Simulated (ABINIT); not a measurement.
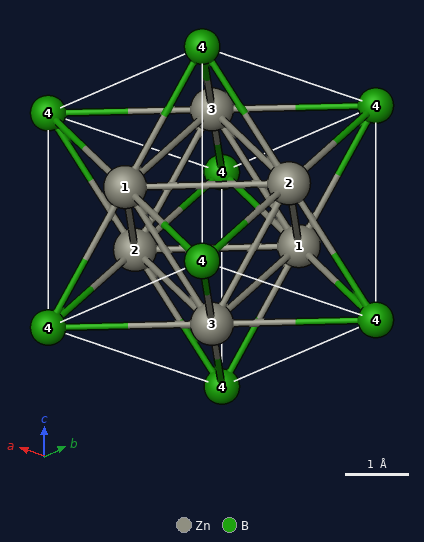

Figure 1. The input geometry (ball-and-stick view of the cell of the calculation, seen at an oblique angle; atoms are numbered from 1 in the order of the input). An atom can appear more than once, as a periodic image.

# Zn3B: geometry relaxation (part 1 of 2)

The run: geometry relaxation of Zn3B (Pm-3m, 4 atoms in the cell). Method and program: Kohn-Sham DFT of a periodic cell, PBE, PseudoDojo NC SR PBE v0.4 stringent, no spin polarisation (ABINIT 10.8.3).

The structure was built on a prototype by a generator; it need not be a known phase.

## Input file
```
# Pseudopotentials
pp_dirpath "./"
pseudos "Zn.upf, B.upf"

# Structure
acell 3*1.0
rprim
     6.9980715792     0.0000000000     0.0000000000
     0.0000000000     6.9980715792     0.0000000000
     0.0000000000     0.0000000000     6.9980715792
ntypat 2
znucl 30 5
natom 4
typat 1 1 1 2
chkprim 0
chksymtnons 0
tolsym 1.0e-6
xred
            0.0            1/2            1/2
            1/2            0.0            1/2
            1/2            1/2            0.0
            0.0            0.0            0.0

# Plane-wave basis
ecut 1142.878222 eV
ecutsm 0.5

# k points
kptopt 1
ngkpt 5 5 5
nshiftk 1
shiftk 0.0 0.0 0.0

# Exchange and correlation
ixc 11

# Bands and occupations
nband 38
occopt 3
tsmear 0.05 eV

# SCF cycle
nstep 80
tolvrs 1.0e-12

# Output
iomode 3
prteig 0
prtebands 0
prtwf 0
prtden 0

# Relaxation
ionmov 2
optcell 2
ntime 50
tolmxf 2.0e-5
dilatmx 1.08
```

Launch command:
```bash
mpirun --bind-to none -np 4 abinit run.abi > log 2>&1
```

## What the program printed
```
.Version 10.8.3 of ABINIT
 Symmetries : space group Pm -3 m (#221); Bravais cP (primitive cubic)
================================================================================
 Values of the parameters that define the memory need of the present run
     intxc =       0    ionmov =       2      iscf =       7    lmnmax =       6
     lnmax =       6     mgfft =      48  mpssoang =       3    mqgrid =    3001
     natom =       4  nloc_mem =       1    nspden =       1   nspinor =       1
    nsppol =       1      nsym =      48    n1xccc =    2501    ntypat =       2
    occopt =       3   xclevel =       2
       mpw =        5649          nfft =      110592          nkpt =          10
================================================================================
================================================================================

--------------------------------------------------------------------------------
------------- Echo of variables that govern the present computation ------------
--------------------------------------------------------------------------------
 -outvars: echo values of preprocessed input variables --------
            acell      1.0000000000E+00  1.0000000000E+00  1.0000000000E+00 Bohr
              amu      6.53900000E+01  1.08110000E+01
          chkprim           0
      chksymtnons           0
          dilatmx      1.08000000E+00
             ecut      4.20000000E+01 Hartree
           ecutsm      5.00000000E-01 Hartree
           ionmov           2
              ixc          11
         kptrlatt        5    0    0      0    5    0      0    0    5
          kptrlen      3.49903579E+01
            natom           4
            nband          38
            ngfft          48      48      48
             nkpt          10
            nstep          80
             nsym          48
            ntime          50
           ntypat           2
           occopt           3
          optcell           2
           prtden           0
        prtebands           0
           prteig           0
            prtwf           0
            rprim      6.9980715792E+00  0.0000000000E+00  0.0000000000E+00
                       0.0000000000E+00  6.9980715792E+00  0.0000000000E+00
                       0.0000000000E+00  0.0000000000E+00  6.9980715792E+00
          spgroup         221
           tolmxf      2.00000000E-05
           tolsym      1.00000000E-06
           tolvrs      1.00000000E-12
           tsmear      1.83746611E-03 Hartree
            typat      1  1  1  2
           xangst      0.0000000000E+00  1.8516099987E+00  1.8516099987E+00
                       1.8516099987E+00  0.0000000000E+00  1.8516099987E+00
                       1.8516099987E+00  1.8516099987E+00  0.0000000000E+00
                       0.0000000000E+00  0.0000000000E+00  0.0000000000E+00
            xcart      0.0000000000E+00  3.4990357896E+00  3.4990357896E+00
                       3.4990357896E+00  0.0000000000E+00  3.4990357896E+00
                       3.4990357896E+00  3.4990357896E+00  0.0000000000E+00
                       0.0000000000E+00  0.0000000000E+00  0.0000000000E+00
             xred      0.0000000000E+00  5.0000000000E-01  5.0000000000E-01
                       5.0000000000E-01  0.0000000000E+00  5.0000000000E-01
                       5.0000000000E-01  5.0000000000E-01  0.0000000000E+00
                       0.0000000000E+00  0.0000000000E+00  0.0000000000E+00
            znucl       30.00000    5.00000

================================================================================

 chkinp: Checking input parameters for consistency.

================================================================================
== DATASET  1 ==================================================================

--- !DatasetInfo
iteration_state: {dtset: 1, }
dimensions: {natom: 4, nkpt: 10, mband: 38, nsppol: 1, nspinor: 1, nspden: 1, mpw: 5649, }
cutoff_energies: {ecut:  42.0, pawecutdg:  -1.0, }
electrons: {nelect:   6.30000000E+01, charge:   0.00000000E+00, occopt:   3.00000000E+00, tsmear:   1.83746611E-03, }
meta: {optdriver: 0, ionmov: 2, optcell: 2, iscf: 7, paral_kgb: 0, }
...

 Exchange-correlation functional for the present dataset will be:
  GGA: Perdew-Burke-Ernzerhof functional - ixc=11
  J.P.Perdew, K.Burke, M.Ernzerhof, PRL 77, 3865 (1996)

 Real(R)+Recip(G) space primitive vectors, cartesian coordinates (Bohr,Bohr^-1):
 R(1)=  6.9980716  0.0000000  0.0000000  G(1)=  0.1428965  0.0000000  0.0000000
 R(2)=  0.0000000  6.9980716  0.0000000  G(2)=  0.0000000  0.1428965  0.0000000
 R(3)=  0.0000000  0.0000000  6.9980716  G(3)=  0.0000000  0.0000000  0.1428965
 Unit cell volume ucvol=  3.4271660E+02 bohr^3
 Angles (23,13,12)=  9.00000000E+01  9.00000000E+01  9.00000000E+01 degrees

 getcut: wavevector=  0.0000  0.0000  0.0000  ngfft=  48  48  48
         ecut(hartree)=     48.989   => boxcut(ratio)=   2.17695

--- Pseudopotential description ------------------------------------------------
- pspini: atom type   1  psp file is ./Zn.upf
  30.00000  20.00000  171031                  znucl, zion, pspdat
12 -101130 2 -1 1326                          pspcod,pspxc,lmax,lloc,mmax
     nproj     2     2     2

- pspini: atom type   2  psp file is ./B.upf
   5.00000   3.00000  171031                  znucl, zion, pspdat
12 -101130 1 -1 1534                          pspcod,pspxc,lmax,lloc,mmax
     nproj     2     2     0

   5.25630248E+03                                ecore*ucvol(ha*bohr**3)
--------------------------------------------------------------------------------

================================================================================

=== [ionmov= 2] Broyden-Fletcher-Goldfarb-Shanno method (forces)
================================================================================

--- Iteration: ( 1/50) Internal Cycle: (1/1)
--------------------------------------------------------------------------------

---SELF-CONSISTENT-FIELD CONVERGENCE--------------------------------------------

--- !BeginCycle
iteration_state: {dtset: 1, itime: 1, icycle: 1, }
solver: {iscf: 7, nstep: 80, nline: 4, wfoptalg: 0, }
tolerances: {tolvrs: 1.00E-12, }
...

     iter   Etot(hartree)      deltaE(h)  residm     vres2
 ETOT  1  -626.60625197681    -6.266E+02 4.434E-01 6.723E+03
 ETOT  2  -628.47710148405    -1.871E+00 4.289E-02 1.109E+04
 ETOT  3  -629.81497415307    -1.338E+00 1.915E-02 1.302E+03
 ETOT  4  -629.92144606356    -1.065E-01 7.755E-03 4.086E+02
 ETOT  5  -629.96016396205    -3.872E-02 8.223E-04 1.105E+02
 ETOT  6  -629.97429627871    -1.413E-02 5.164E-04 4.090E+00
 ETOT  7  -629.97484157164    -5.453E-04 4.293E-04 1.250E-02
 ETOT  8  -629.97483968243     1.889E-06 2.511E-04 3.130E-02
 ETOT  9  -629.97484406533    -4.383E-06 2.455E-04 7.765E-05
 ETOT 10  -629.97484407858    -1.325E-08 1.304E-04 1.003E-06
 ETOT 11  -629.97484407877    -1.902E-10 1.212E-04 1.172E-07
 ETOT 12  -629.97484407874     2.342E-11 6.109E-05 2.448E-09
 ETOT 13  -629.97484407873     1.467E-11 5.552E-05 3.845E-12
 ETOT 14  -629.97484407878    -4.763E-11 2.721E-05 1.912E-14

 At SCF step   14       vres2   =  1.91E-14 < tolvrs=  1.00E-12 =>converged.

 Cartesian components of stress tensor (hartree/bohr^3)
  sigma(1 1)= -9.16716102E-06  sigma(3 2)=  0.00000000E+00
  sigma(2 2)= -9.16716102E-06  sigma(3 1)=  0.00000000E+00
  sigma(3 3)= -9.16716102E-06  sigma(2 1)=  0.00000000E+00

--- !ResultsGS
iteration_state: {dtset: 1, itime: 1, icycle: 1, }
comment   : Summary of ground state results
lattice_vectors:
- [  6.9980716,   0.0000000,   0.0000000, ]
- [  0.0000000,   6.9980716,   0.0000000, ]
- [  0.0000000,   0.0000000,   6.9980716, ]
lattice_lengths: [   6.99807,    6.99807,    6.99807, ]
lattice_angles: [ 90.000,  90.000,  90.000, ] # degrees, (23, 13, 12)
lattice_volume:   3.4271660E+02
convergence: {deltae: -4.763E-11, res2:  1.912E-14, residm:  2.721E-05, diffor: null, }
etotal    :  -6.29974844E+02
entropy   :   0.00000000E+00
fermie    :   3.05214038E-01
cartesian_stress_tensor: # hartree/bohr^3
- [ -9.16716102E-06,   0.00000000E+00,   0.00000000E+00, ]
- [  0.00000000E+00,  -9.16716102E-06,   0.00000000E+00, ]
- [  0.00000000E+00,   0.00000000E+00,  -9.16716102E-06, ]
pressure_GPa:   2.6971E-01
xred      :
- [  0.0000E+00,   5.0000E-01,   5.0000E-01, Zn]
- [  5.0000E-01,   0.0000E+00,   5.0000E-01, Zn]
- [  5.0000E-01,   5.0000E-01,   0.0000E+00, Zn]
- [  0.0000E+00,   0.0000E+00,   0.0000E+00,  B]
cartesian_forces: # hartree/bohr
- [ -0.00000000E+00,  -0.00000000E+00,  -0.00000000E+00, ]
- [ -0.00000000E+00,  -0.00000000E+00,  -0.00000000E+00, ]
- [ -0.00000000E+00,  -0.00000000E+00,  -0.00000000E+00, ]
- [ -0.00000000E+00,  -0.00000000E+00,  -0.00000000E+00, ]
force_length_stats: {min:   0.00000000E+00, max:   0.00000000E+00, mean:   0.00000000E+00, }
...

 Integrated electronic density in atomic spheres:
 ------------------------------------------------
 Atom  Sphere_radius  Integrated_density
    1        2.00000         18.13514770
    2        2.00000         18.13514770
    3        2.00000         18.13514770
    4        2.00000          1.98771669

---OUTPUT-----------------------------------------------------------------------

 Cartesian coordinates (xcart) [bohr]
  0.00000000000000E+00  3.49903578960000E+00  3.49903578960000E+00
  3.49903578960000E+00  0.00000000000000E+00  3.49903578960000E+00
  3.49903578960000E+00  3.49903578960000E+00  0.00000000000000E+00
  0.00000000000000E+00  0.00000000000000E+00  0.00000000000000E+00
 Reduced coordinates (xred)
  0.00000000000000E+00  5.00000000000000E-01  5.00000000000000E-01
  5.00000000000000E-01  0.00000000000000E+00  5.00000000000000E-01
  5.00000000000000E-01  5.00000000000000E-01  0.00000000000000E+00
  0.00000000000000E+00  0.00000000000000E+00  0.00000000000000E+00
 Cartesian forces (fcart) [Ha/bohr]; max,rms= 0.00000E+00 0.00000E+00 (free atoms)
 -0.00000000000000E+00 -0.00000000000000E+00 -0.00000000000000E+00
 -0.00000000000000E+00 -0.00000000000000E+00 -0.00000000000000E+00
 -0.00000000000000E+00 -0.00000000000000E+00 -0.00000000000000E+00
 -0.00000000000000E+00 -0.00000000000000E+00 -0.00000000000000E+00
 Gradient of E wrt nuclear positions in reduced coordinates (gred)
  0.00000000000000E+00  0.00000000000000E+00  0.00000000000000E+00
  0.00000000000000E+00  0.00000000000000E+00  0.00000000000000E+00
  0.00000000000000E+00  0.00000000000000E+00  0.00000000000000E+00
  0.00000000000000E+00  0.00000000000000E+00  0.00000000000000E+00
 Scale of Primitive Cell (acell) [bohr]
  1.00000000000000E+00  1.00000000000000E+00  1.00000000000000E+00
 Real space primitive translations (rprimd) [bohr]
  6.99807157920000E+00  0.00000000000000E+00  0.00000000000000E+00
  0.00000000000000E+00  6.99807157920000E+00  0.00000000000000E+00
  0.00000000000000E+00  0.00000000000000E+00  6.99807157920000E+00
 Unitary Cell Volume (ucvol) [Bohr^3]=  3.42716600230171E+02
 Angles (23,13,12)= [degrees]
  9.00000000000000E+01  9.00000000000000E+01  9.00000000000000E+01
 Lengths [Bohr]
  6.99807157920000E+00  6.99807157920000E+00  6.99807157920000E+00
 Stress tensor in cartesian coordinates (strten) [Ha/bohr^3]
 -9.16716101841131E-06  0.00000000000000E+00  0.00000000000000E+00
  0.00000000000000E+00 -9.16716101841825E-06  0.00000000000000E+00
  0.00000000000000E+00  0.00000000000000E+00 -9.16716101843906E-06
 Total energy (etotal) [Ha]= -6.29974844078776E+02

--- Iteration: ( 2/50) Internal Cycle: (1/1)
--------------------------------------------------------------------------------

---SELF-CONSISTENT-FIELD CONVERGENCE--------------------------------------------

--- !BeginCycle
iteration_state: {dtset: 1, itime: 2, icycle: 1, }
solver: {iscf: 7, nstep: 80, nline: 4, wfoptalg: 0, }
tolerances: {tolvrs: 1.00E-12, }
...

     iter   Etot(hartree)      deltaE(h)  residm     vres2
 ETOT  1  -629.97447626791    -6.300E+02 1.598E-05 2.956E+00
 ETOT  2  -629.97449746405    -2.120E-05 1.052E-05 2.158E+00
 ETOT  3  -629.97484339707    -3.459E-04 6.123E-06 1.033E-02
 ETOT  4  -629.97484621945    -2.822E-06 5.419E-06 5.913E-04
 ETOT  5  -629.97484627543    -5.598E-08 3.170E-06 2.076E-06
 ETOT  6  -629.97484627561    -1.855E-10 5.180E-06 3.853E-08
 ETOT  7  -629.97484627559     2.728E-11 3.010E-06 5.685E-10
 ETOT  8  -629.97484627562    -3.797E-11 4.942E-06 5.999E-12
 ETOT  9  -629.97484627570    -7.321E-11 2.841E-06 1.591E-13

 At SCF step    9       vres2   =  1.59E-13 < tolvrs=  1.00E-12 =>converged.

 Cartesian components of stress tensor (hartree/bohr^3)
  sigma(1 1)= -6.28050222E-06  sigma(3 2)=  0.00000000E+00
  sigma(2 2)= -6.28050222E-06  sigma(3 1)=  0.00000000E+00
  sigma(3 3)= -6.28050222E-06  sigma(2 1)=  0.00000000E+00
```

Timing: the PBE cell relaxation behind this (4 atoms in its input) took 46 s (wall time) on 4 MPI ranks of AMD EPYC 9R45 (Zen 5). The host was shared with other jobs, which can slow a run.
